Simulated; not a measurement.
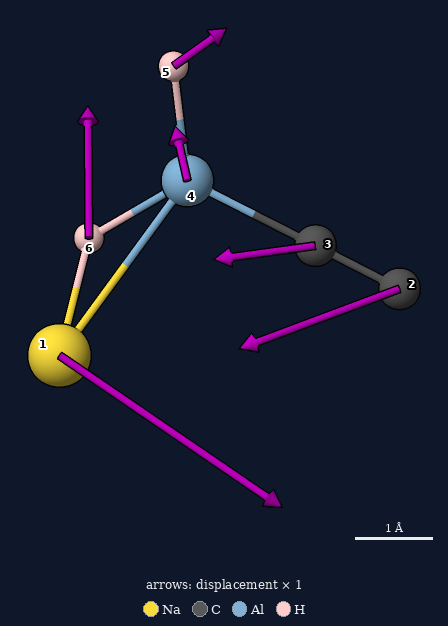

This is a relaxation of C2H2AlNa. The starting structure is drawn; purple arrows show the displacements, at their true length. The two geometries are superimposed by the best rigid fit.

A ball-and-stick model, seen face on.



Method: RKS PBE-D4/def2-SVP.

The input:
```yaml
crystal:
  periodic: [false, false, false]
  atoms:
    - {symbol: Na, position_ang: [1.047611, 0.431316, 3.212911]}
    - {symbol: C, position_ang: [-0.687691, -1.408285, -0.563919]}
    - {symbol: C, position_ang: [-0.174863, -0.364396, -0.148450]}
    - {symbol: Al, position_ang: [0.597716, 1.223425, 0.491320]}
    - {symbol: H, position_ang: [1.503126, 2.135174, -0.447393]}
    - {symbol: H, position_ang: [0.369028, 1.703267, 1.991187]}
basis:
  gaussian: {orbitals: def2-SVP}
hamiltonian: {xc: pbe, dispersion: d4}
relax: {f_tol: 0.03, max_steps: 250}
```

Run as
```bash
dft run in.yaml --threads 2 --pin off --events-out ev --progress --plain --max-ram 4352MiB
```

Atoms of which element are displaced furthest, and by how much?

Sodium: up to 3.60 Å, against 2.30 Å for carbon.

What did the optimiser do to the structure, and how much energy did it gain?

Over 26 accepted moves (27 points after the start) the energy falls by 2.087 eV. The largest force component goes from 4.2 to 0.019 eV/Å. The line search rejected the trial step at point 25 of the run, counted from 0. Na1 moves most after the best rigid fit: 3.60 Å. By element the largest moves are Na 3.60 Å, C 2.30 Å, H 1.93 Å, Al 0.80 Å. Near-neighbour distances that change, for instance: Na1–H6 1.890 → 6.365 Å, Na1–Al4 2.870 → 5.387 Å, Na1–C2 4.545 → 2.237 Å, C2–C3 1.235 → 1.257 Å. New bonds form, among them: Na1–C2 (4.55 → 2.24 Å). Bonds break, among them: Na1–Al4 (2.87 → 5.39 Å), Na1–H6 (1.89 → 6.36 Å). The run took 37 s on 2 threads of Arm Neoverse V1 (shared host).
